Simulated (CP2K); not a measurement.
# Inner-shell spectrum of fluoroacetonitrile, part 2 of 3

Where do the core excitations of fluoroacetonitrile lie (C K and N K edges), and which settings decide that?

CP2K 2026.2; core excitations of fluoroacetonitrile by linear-response TDDFT with core-valence separation.

So far. Step 2 (Geometry): The optimisation converged. Bond lengths (Å): N1–C2 1.163, C2–C3 1.463, C3–F4 1.402, C–H 1.100. Step 4 (GW2X correction, C K edge): Against PBEh(45%) in aug-cc-pVTZ, the leading lines move by +5.35 eV (C2, to 287.02) and +5.63 eV (C3, to 290.28).

### Step 5. N K edge, PBEh(45%), aug-cc-pVTZ

Level of this step: core excitations by linear-response TDDFT with core-valence separation, all-electron GAPW, PBEh(45%) (CP2K).

One atom of each bonding pattern is excited: N1 (bonded to C).

Contents of run.inp:

```
&GLOBAL
  PROJECT mol
  RUN_TYPE ENERGY
  PRINT_LEVEL LOW
  PREFERRED_DIAG_LIBRARY SCALAPACK
&END GLOBAL
&FORCE_EVAL
  &DFT
    BASIS_SET_FILE_NAME EMSL_BASIS_SETS
    POTENTIAL_FILE_NAME POTENTIAL
    AUTO_BASIS RI_XAS MEDIUM
    CHARGE 0
    &MGRID
      CUTOFF 300
      REL_CUTOFF 50
      NGRIDS 5
    &END MGRID
    &QS
      METHOD GAPW
    &END QS
    &POISSON
      PERIODIC NONE
      PSOLVER WAVELET
    &END POISSON
    &SCF
      SCF_GUESS RESTART
      EPS_SCF 1.0E-07
      MAX_SCF 60
    &END SCF
    &XC
      &XC_FUNCTIONAL
        &HYB_GGA_XC_PBEH
          _BETA 0.45
        &END HYB_GGA_XC_PBEH
      &END XC_FUNCTIONAL
      &HF
        FRACTION 0.45
        &MEMORY
          MAX_MEMORY 4800
        &END MEMORY
      &END HF
    &END XC
    &XAS_TDP
      &DONOR_STATES
        DEFINE_EXCITED BY_INDEX
        ATOM_LIST 1
        STATE_TYPES 1s
        N_SEARCH 4
        LOCALIZE
      &END DONOR_STATES
      TAMM_DANCOFF T
      N_EXCITED 30
      GRID N 150 200
      &KERNEL
        RI_REGION 3
        &XC_FUNCTIONAL
          &HYB_GGA_XC_PBEH
            _BETA 0.45
          &END HYB_GGA_XC_PBEH
        &END XC_FUNCTIONAL
        &EXACT_EXCHANGE
          FRACTION 0.45
        &END EXACT_EXCHANGE
      &END KERNEL
    &END XAS_TDP
    &LOCALIZE
    &END LOCALIZE
  &END DFT
  &SUBSYS
    &CELL
      ABC 12 12 12
      PERIODIC NONE
    &END CELL
    &TOPOLOGY
      &CENTER_COORDINATES
      &END CENTER_COORDINATES
    &END TOPOLOGY
    &COORD
      N     2.148267    0.116848   -0.008736
      C     0.989458    0.019353   -0.002993
      C    -0.470110   -0.086536    0.008563
      F    -1.038759    1.185351   -0.147835
      H    -0.813830   -0.505876    0.966119
      H    -0.815026   -0.729140   -0.815119
    &END COORD
    &KIND N
      BASIS_SET aug-cc-pVTZ
      POTENTIAL ALL
    &END KIND
    &KIND C
      BASIS_SET aug-cc-pVTZ
      POTENTIAL ALL
    &END KIND
    &KIND F
      BASIS_SET aug-cc-pVTZ
      POTENTIAL ALL
    &END KIND
    &KIND H
      BASIS_SET aug-cc-pVTZ
      POTENTIAL ALL
    &END KIND
  &END SUBSYS
&END FORCE_EVAL
```

Command:

```sh
> OMP_NUM_THREADS=2 cp2k.psmp -i run.inp -o run.out
```

Numbers of over 12 decimals in the logs are rounded to 6 here.

Output:

```text
 [... SCF ...]
 Total energy:                                              -231.811263
 [...]
  # Start of calculations for donor state of type 1s for atom   1 of kind N
    The following localized MO(s) have been associated with the donor state(s)
    based on the overlap with the components of a minimal STO basis:
                                             Spin   MO index     overlap(sum)
                                                1          2          1.00658
    The next best overlap for spin 1 is 0.00000 for MO with index    1
    Mulliken population analysis retricted to the associated MO(s) yields:
                                                  Spin  MO index     charge
                                                     1         2      1.008
    Calculations done:
    First singlet XAS excitation energy (eV):                394.737592
  !===========================================================================!
  !     End of TDDFPT driven X-rays absorption spectroscopy calculations      !
  !===========================================================================!
 ENERGY| Total FORCE_EVAL ( QS ) energy [hartree]           -231.811263
```

Run time: 33 s. Hardware: 2 threads of Arm Neoverse V1, shared host; peak memory 2.8 GiB.

230 basis functions. The leading line of an atom is its first one with 35 % of the strongest within 2.5 eV of its lowest line over the strength cut. The first lines with a strength over 0.0015, states within 0.01 eV together:

```csv
atom,energy (eV),states,"strength, one atom"
N1 (bonded to C),394.74,1,0.0575
,395.48,1,0.0568
,401.24,1,0.0070
,401.36,1,0.0019
,401.57,1,0.0036
,402.32,2,0.0017
,403.02,1,0.0030
```

On this uncorrected scale the thresholds (GW2X ionisation energy less its shift, from the run below) lie at N1 401.0 eV; lines above them are discretised continuum.

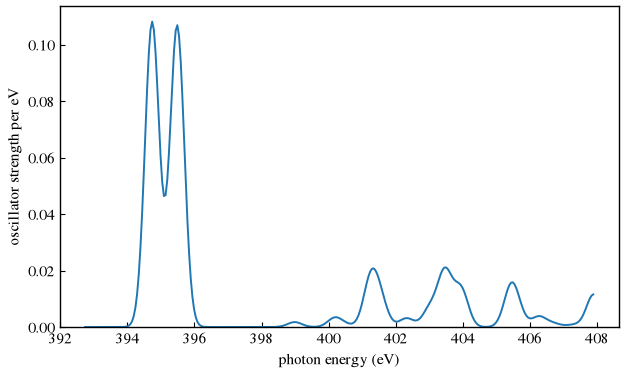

The N K spectrum of all atoms, Gaussian full width 0.5 eV.

### Step 6. GW2X correction, N K edge

Changed: GW2X switched on. The orbitals of the earlier run with this functional and basis are copied in, so most of the SCF is skipped.

Edit run.inp of step 5 so:

```diff
@@ -64,2 +64,4 @@
       &END KERNEL
+      &GW2X
+      &END GW2X
     &END XAS_TDP
```

Output:

```text
 [... SCF ...]
 Total energy:                                              -231.811263
 [...]
  # Start of calculations for donor state of type 1s for atom   1 of kind N
    The following localized MO(s) have been associated with the donor state(s)
    based on the overlap with the components of a minimal STO basis:
                                             Spin   MO index     overlap(sum)
                                                1          2          1.00658
[...]
4                       -0.000015
      Final GW2X shift for this donor MO (eV):   3.834304
    Calculations done:
    First singlet XAS excitation energy (eV):                398.571896
    Ionization potentials for XPS (GW2X):                    404.880851
  !===========================================================================!
  !     End of TDDFPT driven X-rays absorption spectroscopy calculations      !
  !===========================================================================!
 ENERGY| Total FORCE_EVAL ( QS ) energy [hartree]           -230.835251
```

The job ended after 36 s (2 threads; peak memory 3.1 GiB).

The closing ENERGY line (-230.835 Ha) differs from the SCF total energy (-231.811 Ha); it is printed after the GW2X step and isn't used here.

Against PBEh(45%) in aug-cc-pVTZ, the leading line moves by +3.83 eV, to 398.57 eV.

```csv
atom,GW2X shift (eV),core ionisation energy (eV),leading line (eV),term value (eV)
N1,3.83,404.88,398.57,6.31
```

### Step 7. Another functional, C K edge

Changed: functional from PBEh(45%) to BHandHLYP.

Contents of run.inp:

```
&GLOBAL
  PROJECT mol
  RUN_TYPE ENERGY
  PRINT_LEVEL LOW
  PREFERRED_DIAG_LIBRARY SCALAPACK
&END GLOBAL
&FORCE_EVAL
  &DFT
    BASIS_SET_FILE_NAME EMSL_BASIS_SETS
    POTENTIAL_FILE_NAME POTENTIAL
    AUTO_BASIS RI_XAS MEDIUM
    CHARGE 0
    &MGRID
      CUTOFF 300
      REL_CUTOFF 50
      NGRIDS 5
    &END MGRID
    &QS
      METHOD GAPW
    &END QS
    &POISSON
      PERIODIC NONE
      PSOLVER WAVELET
    &END POISSON
    &SCF
      SCF_GUESS ATOMIC
      EPS_SCF 1.0E-07
      MAX_SCF 60
    &END SCF
    &XC
      &XC_FUNCTIONAL
        &HYB_GGA_XC_BHANDHLYP
        &END HYB_GGA_XC_BHANDHLYP
      &END XC_FUNCTIONAL
      &HF
        FRACTION 0.5
        &MEMORY
          MAX_MEMORY 4800
        &END MEMORY
      &END HF
    &END XC
    &XAS_TDP
      &DONOR_STATES
        DEFINE_EXCITED BY_INDEX
        ATOM_LIST 2 3
        STATE_TYPES 1s 1s
        N_SEARCH 4
        LOCALIZE
      &END DONOR_STATES
      TAMM_DANCOFF T
      N_EXCITED 30
      GRID C 150 200
      &KERNEL
        RI_REGION 3
        &XC_FUNCTIONAL
          &HYB_GGA_XC_BHANDHLYP
          &END HYB_GGA_XC_BHANDHLYP
        &END XC_FUNCTIONAL
        &EXACT_EXCHANGE
          FRACTION 0.5
        &END EXACT_EXCHANGE
      &END KERNEL
    &END XAS_TDP
    &LOCALIZE
    &END LOCALIZE
  &END DFT
  &SUBSYS
    &CELL
      ABC 12 12 12
      PERIODIC NONE
    &END CELL
    &TOPOLOGY
      &CENTER_COORDINATES
      &END CENTER_COORDINATES
    &END TOPOLOGY
    &COORD
      N     2.148267    0.116848   -0.008736
      C     0.989458    0.019353   -0.002993
      C    -0.470110   -0.086536    0.008563
      F    -1.038759    1.185351   -0.147835
      H    -0.813830   -0.505876    0.966119
      H    -0.815026   -0.729140   -0.815119
    &END COORD
    &KIND N
      BASIS_SET aug-cc-pVTZ
      POTENTIAL ALL
    &END KIND
    &KIND C
      BASIS_SET aug-cc-pVTZ
      POTENTIAL ALL
    &END KIND
    &KIND F
      BASIS_SET aug-cc-pVTZ
      POTENTIAL ALL
    &END KIND
    &KIND H
      BASIS_SET aug-cc-pVTZ
      POTENTIAL ALL
    &END KIND
  &END SUBSYS
&END FORCE_EVAL
```

Output:

```text
 [... SCF ...]
 Total energy:                                              -231.944553
 [...]
  # Start of calculations for donor state of type 1s for atom   2 of kind C
    The following localized MO(s) have been associated with the donor state(s)
    based on the overlap with the components of a minimal STO basis:
                                             Spin   MO index     overlap(sum)
                                                1          4          1.00805
[...]
Mulliken population analysis retricted to the associated MO(s) yields:
                                                  Spin  MO index     charge
                                                     1         3      1.001
    Calculations done:
    First singlet XAS excitation energy (eV):                286.714137
  !===========================================================================!
  !     End of TDDFPT driven X-rays absorption spectroscopy calculations      !
  !===========================================================================!
 ENERGY| Total FORCE_EVAL ( QS ) energy [hartree]           -231.944553
```

Run time: 94 s. Hardware: 2 threads; peak memory 2.9 GiB.

Against PBEh(45%) in aug-cc-pVTZ, the leading lines move by +1.97 eV (C2, to 283.64) and +2.06 eV (C3, to 286.71); the strength of C2's goes from 0.0459 to 0.0504. The next line of C2 over the strength cut lies 0.39 eV higher, against 0.46.

### Step 8. Another functional, N K edge

Changed: functional from PBEh(45%) to PBE.

Edit run.inp of step 5 so:

```diff
@@ -25,3 +25,3 @@
     &SCF
-      SCF_GUESS RESTART
+      SCF_GUESS ATOMIC
       EPS_SCF 1.0E-07
@@ -31,12 +31,5 @@
       &XC_FUNCTIONAL
-        &HYB_GGA_XC_PBEH
-          _BETA 0.45
-        &END HYB_GGA_XC_PBEH
+        &PBE
+        &END PBE
       &END XC_FUNCTIONAL
-      &HF
-        FRACTION 0.45
-        &MEMORY
-          MAX_MEMORY 4800
-        &END MEMORY
-      &END HF
     &END XC
@@ -56,9 +49,5 @@
         &XC_FUNCTIONAL
-          &HYB_GGA_XC_PBEH
-            _BETA 0.45
-          &END HYB_GGA_XC_PBEH
+          &PBE
+          &END PBE
         &END XC_FUNCTIONAL
-        &EXACT_EXCHANGE
-          FRACTION 0.45
-        &END EXACT_EXCHANGE
       &END KERNEL
```

Output:

```text
 [... SCF ...]
 Total energy:                                              -231.808029
 [...]
  # Start of calculations for donor state of type 1s for atom   1 of kind N
    The following localized MO(s) have been associated with the donor state(s)
    based on the overlap with the components of a minimal STO basis:
                                             Spin   MO index     overlap(sum)
                                                1          2          1.01144
    The next best overlap for spin 1 is 0.00000 for MO with index    1
    Mulliken population analysis retricted to the associated MO(s) yields:
                                                  Spin  MO index     charge
                                                     1         2      1.013
    Calculations done:
    First singlet XAS excitation energy (eV):                379.509439
  !===========================================================================!
  !     End of TDDFPT driven X-rays absorption spectroscopy calculations      !
  !===========================================================================!
 ENERGY| Total FORCE_EVAL ( QS ) energy [hartree]           -231.808029
```

Wall time 96 s (2 threads); peak memory 1.1 GiB.

For N1 the rule picks another line of the list in the two runs, so no shift is given.

### Step 9. Another basis, C K edge

Changed: basis from aug-cc-pVTZ to aug-pc-1.

Contents of run.inp:

```
&GLOBAL
  PROJECT mol
  RUN_TYPE ENERGY
  PRINT_LEVEL LOW
  PREFERRED_DIAG_LIBRARY SCALAPACK
&END GLOBAL
&FORCE_EVAL
  &DFT
    BASIS_SET_FILE_NAME EMSL_BASIS_SETS
    POTENTIAL_FILE_NAME POTENTIAL
    AUTO_BASIS RI_XAS MEDIUM
    CHARGE 0
    &MGRID
      CUTOFF 300
      REL_CUTOFF 50
      NGRIDS 5
    &END MGRID
    &QS
      METHOD GAPW
    &END QS
    &POISSON
      PERIODIC NONE
      PSOLVER WAVELET
    &END POISSON
    &SCF
      SCF_GUESS ATOMIC
      EPS_SCF 1.0E-07
      MAX_SCF 60
    &END SCF
    &XC
      &XC_FUNCTIONAL
        &HYB_GGA_XC_PBEH
          _BETA 0.45
        &END HYB_GGA_XC_PBEH
      &END XC_FUNCTIONAL
      &HF
        FRACTION 0.45
        &MEMORY
          MAX_MEMORY 4800
        &END MEMORY
      &END HF
    &END XC
    &XAS_TDP
      &DONOR_STATES
        DEFINE_EXCITED BY_INDEX
        ATOM_LIST 2 3
        STATE_TYPES 1s 1s
        N_SEARCH 4
        LOCALIZE
      &END DONOR_STATES
      TAMM_DANCOFF T
      N_EXCITED 30
      GRID C 150 200
      &KERNEL
        RI_REGION 3
        &XC_FUNCTIONAL
          &HYB_GGA_XC_PBEH
            _BETA 0.45
          &END HYB_GGA_XC_PBEH
        &END XC_FUNCTIONAL
        &EXACT_EXCHANGE
          FRACTION 0.45
        &END EXACT_EXCHANGE
      &END KERNEL
    &END XAS_TDP
    &LOCALIZE
    &END LOCALIZE
  &END DFT
  &SUBSYS
    &CELL
      ABC 12 12 12
      PERIODIC NONE
    &END CELL
    &TOPOLOGY
      &CENTER_COORDINATES
      &END CENTER_COORDINATES
    &END TOPOLOGY
    &COORD
      N     2.148267    0.116848   -0.008736
      C     0.989458    0.019353   -0.002993
      C    -0.470110   -0.086536    0.008563
      F    -1.038759    1.185351   -0.147835
      H    -0.813830   -0.505876    0.966119
      H    -0.815026   -0.729140   -0.815119
    &END COORD
    &KIND N
      BASIS_SET aug-pc-1
      POTENTIAL ALL
    &END KIND
    &KIND C
      BASIS_SET aug-pc-1
      POTENTIAL ALL
    &END KIND
    &KIND F
      BASIS_SET aug-pc-1
      POTENTIAL ALL
    &END KIND
    &KIND H
      BASIS_SET aug-pc-1
      POTENTIAL ALL
    &END KIND
  &END SUBSYS
&END FORCE_EVAL
```

Output:

```text
 [... SCF ...]
 Total energy:                                              -231.689555
 [...]
  # Start of calculations for donor state of type 1s for atom   2 of kind C
    The following localized MO(s) have been associated with the donor state(s)
    based on the overlap with the components of a minimal STO basis:
                                             Spin   MO index     overlap(sum)
                                                1          4          0.99332
[...]
Mulliken population analysis retricted to the associated MO(s) yields:
                                                  Spin  MO index     charge
                                                     1         3      0.997
    Calculations done:
    First singlet XAS excitation energy (eV):                284.664374
  !===========================================================================!
  !     End of TDDFPT driven X-rays absorption spectroscopy calculations      !
  !===========================================================================!
 ENERGY| Total FORCE_EVAL ( QS ) energy [hartree]           -231.689555
```

Wall time 45 s (2 threads); peak memory 1.2 GiB.

Against PBEh(45%) in aug-cc-pVTZ, the leading lines move by +0.09 eV (C2, to 281.76) and +0.01 eV (C3, to 284.66).

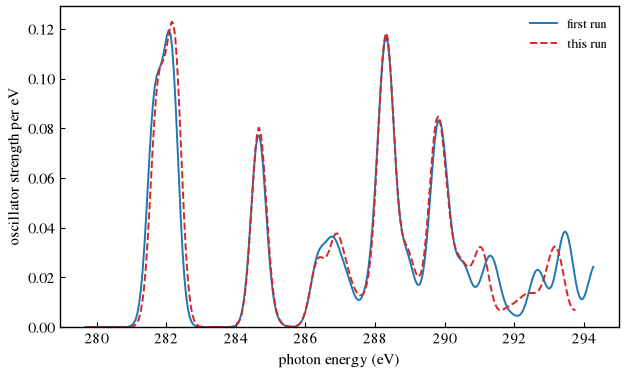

This run beside the first.

### Step 10. Another basis, N K edge

Changed: basis from aug-cc-pVTZ to pc-2.

Edit run.inp of step 5 so:

```diff
@@ -25,3 +25,3 @@
     &SCF
-      SCF_GUESS RESTART
+      SCF_GUESS ATOMIC
       EPS_SCF 1.0E-07
@@ -86,3 +86,3 @@
     &KIND N
-      BASIS_SET aug-cc-pVTZ
+      BASIS_SET pc-2
       POTENTIAL ALL
@@ -90,3 +90,3 @@
     &KIND C
-      BASIS_SET aug-cc-pVTZ
+      BASIS_SET pc-2
       POTENTIAL ALL
@@ -94,3 +94,3 @@
     &KIND F
-      BASIS_SET aug-cc-pVTZ
+      BASIS_SET pc-2
       POTENTIAL ALL
@@ -98,3 +98,3 @@
     &KIND H
-      BASIS_SET aug-cc-pVTZ
+      BASIS_SET pc-2
       POTENTIAL ALL
```

Output:

```text
 [... SCF ...]
 Total energy:                                              -231.817841
 [...]
  # Start of calculations for donor state of type 1s for atom   1 of kind N
    The following localized MO(s) have been associated with the donor state(s)
    based on the overlap with the components of a minimal STO basis:
                                             Spin   MO index     overlap(sum)
                                                1          2          0.99881
    The next best overlap for spin 1 is 0.00000 for MO with index    1
    Mulliken population analysis retricted to the associated MO(s) yields:
                                                  Spin  MO index     charge
                                                     1         2      0.999
    Calculations done:
    First singlet XAS excitation energy (eV):                394.730598
  !===========================================================================!
  !     End of TDDFPT driven X-rays absorption spectroscopy calculations      !
  !===========================================================================!
 ENERGY| Total FORCE_EVAL ( QS ) energy [hartree]           -231.817841
```

Wall time 44 s (2 threads); peak memory 1.4 GiB; 71 s of CPU time.

(Continued in part 3 of 3.)

[Banner, clock and machine lines of the logs are left out without a mark of their own.]

[Logs are printed without paths, hosts, clocks, repeated set-up lines and the standing remarks that a program may print on its own settings, such as how far it seeks lower states.]

[Hosts, paths, dates, database ids (printed as entryN), source tags and the programs' standing remarks are cut or masked in the printed files.]
